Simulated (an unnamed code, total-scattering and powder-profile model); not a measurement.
# Reading a pair distribution function

The sample is crystalline K3F. G(r) = 4πr[ρ(r) − ρ₀] is calculated in real space: each pair gives a Gaussian of variance (Ui + Uj)(1 − δ₂/r² + Qbroad²r²) and weight bi bj/⟨b⟩², damped by exp(−(Qdamp r)²/2) and cut at Qmax. Settings: neutron weights, Uiso K 0.0095, F 0.0128 Å², Qmax 40 Å⁻¹, Qdamp 0.02 Å⁻¹, Qbroad 0.01 Å⁻¹, δ₂ 2.5 Å², r up to 12.0 Å.

r in Å, G in Å⁻²: 0.90 -0.2, 1.00 -0.3, 1.10 -0.3, 1.20 -0.3, 1.30 -0.3, 1.40 -0.4, 1.50 -0.4, 1.60 -0.4, 1.70 -0.4, 1.80 -0.5, 1.90 -0.5, 2.00 -0.5, 2.10 -0.5, 2.20 -0.6, 2.30 -0.6, 2.40 -0.5, 2.50 0.0, 2.60 1.7, 2.70 3.4, 2.80 3.0, 2.90 1.0, 3.00 -0.4, 3.10 -0.7, 3.20 -0.8, 3.30 -0.5, 3.40 0.1, 3.50 0.9, 3.60 1.3, 3.70 1.1, 3.80 0.2, 3.90 -0.6, 4.00 -0.9, 4.10 -1.0, 4.20 -1.1, 4.30 -1.1, 4.40 -1.1, 4.50 -1.0, 4.60 -0.7, 4.70 0.0, 4.80 0.4, 4.90 0.3, 5.00 0.3, 5.10 0.2, 5.20 -0.4, 5.30 -1.0, 5.40 -1.1, 5.50 -0.7, 5.60 0.2, 5.70 1.3, 5.80 2.1, 5.90 2.0, 6.00 0.9, 6.10 -0.4, 6.20 -1.2, 6.30 -1.5, 6.40 -1.4, 6.50 -0.8, 6.60 0.4, 6.70 1.7, 6.80 2.2, 6.90 1.4, 7.00 0.4, 7.10 -0.3, 7.20 -0.7, 7.30 -0.9, 7.40 -1.0, 7.50 -1.1, 7.60 -1.0, 7.70 -0.4, 7.80 0.5, 7.90 0.8, 8.00 0.3, 8.10 -0.4, 8.20 -0.8, 8.30 -0.6, 8.40 -0.1, 8.50 0.1, 8.60 -0.5, 8.70 -1.4, 8.80 -1.9, 8.90 -1.8, 9.00 -1.3, 9.10 -0.4, 9.20 1.1, 9.30 2.4, 9.40 2.8, 9.50 2.1, 9.60 1.1, 9.70 0.2, 9.80 -0.6, 9.90 -1.3, 10.00 -1.6, 10.10 -1.8, 10.20 -1.7, 10.30 -1.6, 10.40 -1.1, 10.50 -0.4, 10.60 0.0, 10.70 0.1, 10.80 0.2, 10.90 0.7, 11.00 1.2, 11.10 1.4, 11.20 1.3, 11.30 0.9, 11.40 0.8, 11.50 1.1, 11.60 1.3, 11.70 1.3, 11.80 1.1

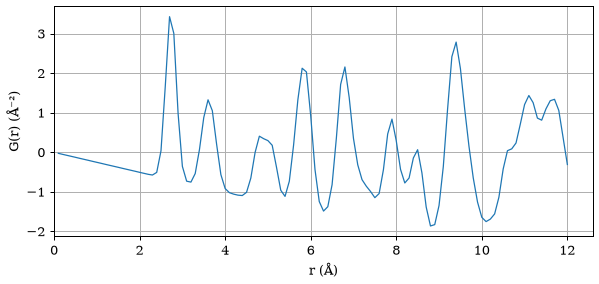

Q: Which pairs make the first peaks, at what distances and how many?

| maximum (Å) | G (Å⁻²) | heaviest pairs near it |
| --- | --- | --- |
| 2.73 | 3.6 | K–F 2.735 Å, 2 per K on average |
| 3.61 | 1.3 | K–K 3.507 to 3.677 Å, 4 per K on average; F–F 3.677 Å, 2 per F on average |

Weights bi bj/⟨b⟩² an atom pair: K–K 0.78, K–F 1.20, F–F 1.84.

Below the shortest distance G follows −4πρ₀r with ρ₀ = 0.0201 Å⁻³, a slope of -0.253 Å⁻³. The cut at Qmax adds ripples of period 2π/Qmax = 0.16 Å.

The structure:

Space group P6_3/mmc (no. 194), a = 11.1699 Å, c = 3.6773 Å.

| site | atom | x | y | z |
| --- | --- | --- | --- | --- |
| 6h | K | 0.2287 | 0.4574 | 1/4 |
| 2d | F | 1/3 | 2/3 | 3/4 |

The structure is made up (other elements in a known structure type) and was relaxed with DFT (r2SCAN) in that symmetry; it need not be stable.

Measured cost: 2.5 min on 4 threads of Intel Xeon Platinum 8581C at 2.10GHz (Emerald Rapids), shared host (unnamed code, cell relaxation, r2SCAN, K3F, 8 atoms, k-mesh 4×4×4, cutoff 500 eV).

[A formula made up here can match a known compound.]
